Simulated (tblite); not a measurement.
# C$_{3}$H$_{9}$ClOSi: geometry relaxation

System: C$_{3}$H$_{9}$ClOSi (chloro-methoxy-dimethylsilane).
Method: GFN2-xTB geometry optimisation, gas phase (tblite 0.8.0).

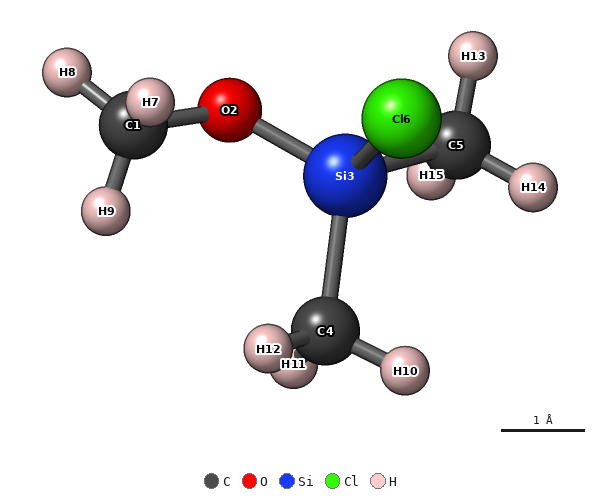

Fig. 1: The starting structure (ball-and-stick view, seen at a tilt; atoms are numbered from 1 in the order of the input). Bond lengths as drawn: Cl–Si 2.05 Å, C–H 1.07 to 1.10 Å, C–O 1.43 Å, C–Si 1.87 to 1.89 Å and O–Si 1.64 Å.

### The input
```
{"job": {"kind": "relax", "xc": "GFN2-xTB", "basis": "xTB"}, "charge": 0, "multiplicity": 1}
C      2.281700     0.260500     0.358000
O      1.173100    -0.641200     0.399300
Si    -0.366800    -0.095700     0.324200
C     -0.671100     1.036600    -1.161300
C     -1.617600    -1.485600     0.340100
Cl    -0.699800     1.016600     2.018400
H      2.235700     0.987100     1.181800
H      3.207500    -0.294400     0.453000
H      2.294300     0.790900    -0.595900
H     -1.712800     1.374100    -1.164200
H     -0.477600     0.487500    -2.084000
H     -0.024100     1.892800    -1.108500
H     -1.500600    -2.110200     1.230900
H     -2.633400    -1.104200     0.318300
H     -1.497300    -2.098900    -0.553900
```

The first line tells a small driver script what to run in tblite; the rest is the geometry in Å.

Hardware: 1 CPU thread, shared host.

Run as:
```bash
OMP_NUM_THREADS=1 python <driver script> task.json out
```

### The program's output
```
step      E/eV     max force
  0    -583.09231    0.670
  1    -583.11525    0.343
  2    -583.12692    0.252
  3    -583.13840    0.266
  4    -583.14601    0.227
  5    -583.15164    0.189
  6    -583.15595    0.175
  7    -583.15968    0.138
  8    -583.16252    0.139
  9    -583.16495    0.142
 10    -583.16746    0.116
 11    -583.17036    0.134
 12    -583.17393    0.167
 13    -583.17828    0.230
 14    -583.18300    0.267
 15    -583.18745    0.219
 16    -583.19156    0.161
 17    -583.19522    0.164
 18    -583.19789    0.101
 19    -583.19970    0.105
 20    -583.20120    0.099
 21    -583.20266    0.130
 22    -583.20412    0.129
 23    -583.20545    0.094
 24    -583.20663    0.083
 25    -583.20788    0.100
 26    -583.20916    0.100
 27    -583.21016    0.071
 28    -583.21085    0.050
 29    -583.21140    0.058
 30    -583.21194    0.068
 31    -583.21243    0.059
 32    -583.21275    0.044
 33    -583.21297    0.040
 34    -583.21322    0.039
 35    -583.21351    0.046
 36    -583.21374    0.033
 37    -583.21387    0.030
 38    -583.21398    0.026
 39    -583.21411    0.034
 40    -583.21427    0.037
 41    -583.21440    0.025
 42    -583.21448    0.024
 43    -583.21455    0.020
 44    -583.21462    0.021
 45    -583.21467    0.020
 46    -583.21471    0.017
 47    -583.21475    0.019
 48    -583.21481    0.023
 49    -583.21492    0.031
 50    -583.21509    0.037
 51    -583.21528    0.032
 52    -583.21542    0.025
 53    -583.21552    0.025
 54    -583.21558    0.026
 55    -583.21565    0.025
 56    -583.21571    0.022
 57    -583.21578    0.020
 58    -583.21586    0.022
 59    -583.21594    0.024
 60    -583.21603    0.025
 61    -583.21614    0.026
 62    -583.21624    0.021
 63    -583.21629    0.015
 64    -583.21632    0.013
 65    -583.21633    0.013
 66    -583.21637    0.013
 67    -583.21642    0.017
 68    -583.21648    0.018
 69    -583.21654    0.018
 70    -583.21658    0.015
 71    -583.21662    0.013
 72    -583.21664    0.013
 73    -583.21667    0.010
 74    -583.21668    0.007
```

### Trajectory as extended XYZ (Å, eV, eV/Å), 7 of the 75 frames kept, from step=0 to step=74
```
15
Properties=species:S:1:pos:R:3:forces:R:3 step=0 energy=-583.09231
C     2.2817    0.2605    0.3580   -0.3110  -0.0790   0.0980
O     1.1731   -0.6412    0.3993    0.3830   0.5070  -0.0470
Si   -0.3668   -0.0957    0.3242    0.0450   0.3670   0.4440
C    -0.6711    1.0366   -1.1613   -0.4040  -0.3590  -0.0420
C    -1.6176   -1.4856    0.3401    0.0380  -0.6660  -0.0620
Cl   -0.6998    1.0166    2.0184    0.0590   0.0280  -0.0400
H     2.2357    0.9871    1.1818   -0.1450  -0.1700  -0.2080
H     3.2075   -0.2944    0.4530    0.0010  -0.3240   0.0300
H     2.2943    0.7909   -0.5959   -0.0360   0.0300   0.0660
H    -1.7128    1.3741   -1.1642    0.3590   0.0050  -0.1460
H    -0.4776    0.4875   -2.0840   -0.0600   0.2510   0.0470
H    -0.0241    1.8928   -1.1085    0.1190   0.3740  -0.1790
H    -1.5006   -2.1102    1.2309   -0.1070   0.0550  -0.3350
H    -2.6334   -1.1042    0.3183    0.0840   0.0720   0.1100
H    -1.4973   -2.0989   -0.5539   -0.0240  -0.0900   0.2650
15
Properties=species:S:1:pos:R:3:forces:R:3 step=12 energy=-583.17393
C     2.2674    0.2441    0.3604    0.1040  -0.0090  -0.0150
O     1.1333   -0.5797    0.3814   -0.0510  -0.0550   0.0010
Si   -0.4047   -0.0434    0.3555   -0.0520  -0.0300  -0.1090
C    -0.6909    1.0714   -1.1677    0.0190  -0.0180   0.0500
C    -1.5788   -1.5310    0.3541    0.0030   0.0880  -0.0390
Cl   -0.6901    1.0624    2.0378   -0.0520   0.0860   0.0770
H     2.2478    0.9672    1.1759   -0.0520   0.0210   0.0710
H     3.1442   -0.3868    0.4649    0.0930  -0.1340   0.0360
H     2.3334    0.7854   -0.5827   -0.0180   0.0400  -0.0810
H    -1.7166    1.4253   -1.2201    0.0540   0.0050  -0.0540
H    -0.4763    0.5129   -2.0768   -0.0600   0.0710   0.0160
H    -0.0392    1.9453   -1.1574   -0.0860  -0.0650   0.0160
H    -1.4863   -2.1744    1.2233    0.0720   0.0900  -0.0030
H    -2.5899   -1.1352    0.3368   -0.0540  -0.0910   0.0500
H    -1.4622   -2.1476   -0.5293    0.0820   0.0010  -0.0150
15
Properties=species:S:1:pos:R:3:forces:R:3 step=25 energy=-583.20788
C     2.2614    0.1765    0.3728    0.0350   0.0070   0.0050
O     1.0566   -0.5418    0.3554    0.0680  -0.0120   0.0060
Si   -0.4657    0.0358    0.3365    0.0790  -0.0340   0.0510
C    -0.7403    1.1307   -1.1911   -0.0110   0.0360  -0.0230
C    -1.5257   -1.5278    0.3651   -0.0070  -0.0130  -0.0080
Cl   -0.7520    1.1571    2.0203   -0.0220  -0.0040  -0.0650
H     2.2710    0.8908    1.1996    0.0190  -0.0170  -0.0110
H     3.0772   -0.5365    0.4964   -0.0410  -0.0090   0.0280
H     2.4050    0.7198   -0.5650   -0.0440  -0.0160   0.0220
H    -1.7596    1.4863   -1.2734   -0.0720   0.0430   0.0080
H    -0.5124    0.5791   -2.0974    0.0040  -0.0260  -0.0360
H    -0.0891    1.9998   -1.1660   -0.0070   0.0620  -0.0080
H    -1.3195   -2.1270    1.2453   -0.0100  -0.0210   0.0160
H    -2.5820   -1.2854    0.3644   -0.0280   0.0390   0.0370
H    -1.3338   -2.1413   -0.5068    0.0340  -0.0360  -0.0240
15
Properties=species:S:1:pos:R:3:forces:R:3 step=37 energy=-583.21387
C     2.2743    0.1544    0.3872    0.0020   0.0130  -0.0010
O     1.0613   -0.5479    0.3693    0.0030   0.0020  -0.0110
Si   -0.4564    0.0378    0.3164    0.0070   0.0050   0.0000
C    -0.7577    1.1509   -1.2014   -0.0040  -0.0120   0.0030
C    -1.5075   -1.5340    0.3660    0.0020   0.0180  -0.0070
Cl   -0.7871    1.1864    1.9726    0.0060  -0.0040  -0.0080
H     2.2913    0.8698    1.2116    0.0200   0.0060   0.0110
H     3.0804   -0.5683    0.5145   -0.0270  -0.0090   0.0100
H     2.4166    0.6927   -0.5519    0.0190   0.0090  -0.0050
H    -1.7858    1.4942   -1.2587   -0.0040  -0.0080   0.0120
H    -0.5399    0.6149   -2.1209    0.0030   0.0060  -0.0050
H    -0.1240    2.0352   -1.1762   -0.0100  -0.0190   0.0030
H    -1.2915   -2.1234    1.2519   -0.0090   0.0030  -0.0120
H    -2.5642   -1.2895    0.3769   -0.0030  -0.0040   0.0050
H    -1.3184   -2.1571   -0.5011   -0.0040  -0.0050   0.0050
15
Properties=species:S:1:pos:R:3:forces:R:3 step=49 energy=-583.21492
C     2.2862    0.1545    0.3927   -0.0120  -0.0010   0.0040
O     1.0677   -0.5386    0.3600    0.0150   0.0050  -0.0050
Si   -0.4524    0.0381    0.3113    0.0000  -0.0150  -0.0260
C    -0.7688    1.1476   -1.2044   -0.0200  -0.0060  -0.0040
C    -1.5071   -1.5317    0.3634   -0.0100  -0.0170   0.0040
Cl   -0.7853    1.1897    1.9619    0.0040   0.0100   0.0250
H     2.3053    0.8685    1.2190   -0.0050  -0.0150   0.0090
H     3.0788   -0.5811    0.5273    0.0080   0.0090   0.0050
H     2.4465    0.6950   -0.5426    0.0020  -0.0110  -0.0050
H    -1.8006    1.4819   -1.2507    0.0020   0.0010  -0.0010
H    -0.5538    0.6198   -2.1295    0.0050   0.0040   0.0140
H    -0.1422    2.0363   -1.1763   -0.0060   0.0020  -0.0150
H    -1.2947   -2.1224    1.2500    0.0000   0.0160  -0.0270
H    -2.5636   -1.2828    0.3773    0.0160  -0.0020  -0.0030
H    -1.3247   -2.1587   -0.5034    0.0000   0.0200   0.0230
15
Properties=species:S:1:pos:R:3:forces:R:3 step=62 energy=-583.21624
C     2.3011    0.1453    0.4090    0.0030  -0.0030  -0.0050
O     1.0777   -0.5348    0.3287    0.0030   0.0080  -0.0010
Si   -0.4412    0.0469    0.2994    0.0050  -0.0110   0.0120
C    -0.7977    1.1473   -1.2137    0.0070   0.0010   0.0070
C    -1.5018   -1.5188    0.3574    0.0030   0.0120   0.0030
Cl   -0.7454    1.1859    1.9671    0.0090   0.0040  -0.0140
H     2.3005    0.8511    1.2428   -0.0110  -0.0080  -0.0110
H     3.0837   -0.5982    0.5644   -0.0170   0.0110  -0.0040
H     2.4970    0.6897   -0.5179    0.0040  -0.0030   0.0180
H    -1.8381    1.4543   -1.2475   -0.0070   0.0080  -0.0030
H    -0.5828    0.6158   -2.1363    0.0030   0.0020  -0.0070
H    -0.1934    2.0516   -1.2053   -0.0030  -0.0050   0.0040
H    -1.2873   -2.1089    1.2424    0.0000  -0.0120   0.0060
H    -2.5566   -1.2660    0.3748   -0.0010   0.0000   0.0000
H    -1.3245   -2.1454   -0.5093    0.0040  -0.0040  -0.0040
15
Properties=species:S:1:pos:R:3:forces:R:3 step=74 energy=-583.21668
C     2.3021    0.1410    0.4153   -0.0020   0.0010   0.0000
O     1.0802   -0.5375    0.3079    0.0010  -0.0020  -0.0030
Si   -0.4375    0.0472    0.2935    0.0010  -0.0010  -0.0030
C    -0.8089    1.1471   -1.2169    0.0010   0.0000   0.0020
C    -1.4987   -1.5170    0.3582   -0.0020  -0.0040  -0.0010
Cl   -0.7114    1.1991    1.9569   -0.0010  -0.0020   0.0000
H     2.2843    0.8421    1.2525   -0.0020   0.0000  -0.0010
H     3.0806   -0.6035    0.5817   -0.0020   0.0020  -0.0020
H     2.5158    0.6907   -0.5039    0.0050   0.0010   0.0030
H    -1.8519    1.4472   -1.2466    0.0060   0.0020   0.0010
H    -0.5932    0.6205   -2.1423    0.0020   0.0030   0.0030
H    -0.2109    2.0555   -1.2066   -0.0030   0.0010  -0.0040
H    -1.2843   -2.1107    1.2410    0.0030   0.0030   0.0050
H    -2.5535   -1.2642    0.3759   -0.0040   0.0000   0.0020
H    -1.3214   -2.1416   -0.5103   -0.0030  -0.0050  -0.0010
```

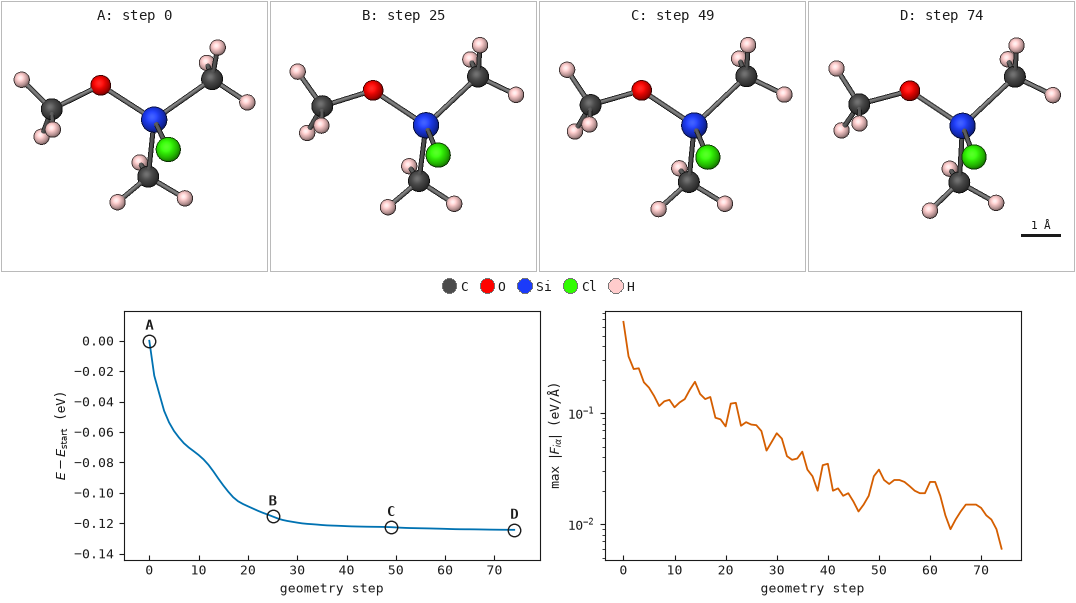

Fig. 2: Frames of the relaxation (ball-and-stick view, seen at a tilt) above the curves, on which the letters mark them (steps are counted from 0).

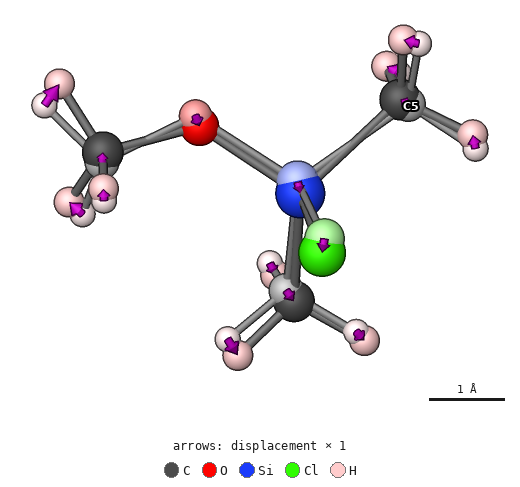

Fig. 3: Start (faint) and end (solid) with the displacements as pink arrows, at true length (ball-and-stick view, seen at a tilt). The two geometries are laid on each other by the best rigid fit. The energy falls by 0.124 eV in 74 geometry steps. The largest force component goes from 0.67 to 0.006 eV/Å. The largest move after the best rigid fit is that of H8, 0.35 Å. Largest moves by element: H 0.35 Å, Cl 0.20 Å, C 0.18 Å, O 0.17 Å, Si 0.16 Å. Among the contacts that change: C1–O2 1.430 → 1.402 Å, Si3–C5 1.870 → 1.891 Å, C4–H12 1.074 → 1.088 Å, Si3–C4 1.892 → 1.905 Å. Among the angles that change: O2–Si3–C5 112.4° → 103.1°, C1–O2–Si3 121.2° → 129.8°, C5–Si3–Cl6 106.7° → 111.3°. (Atoms are counted from 1 in the order of the input.)

### Results in brief

```json
{"quantity": "outcome", "value": "converged"}
{"quantity": "total energy", "value": "−583.2167 eV"}
{"quantity": "wall time", "value": "0.68 s"}
{"quantity": "peak memory", "value": "0.19 GiB"}
```

Hardware used: one thread of Arm Neoverse V2. The machine was shared with other jobs.
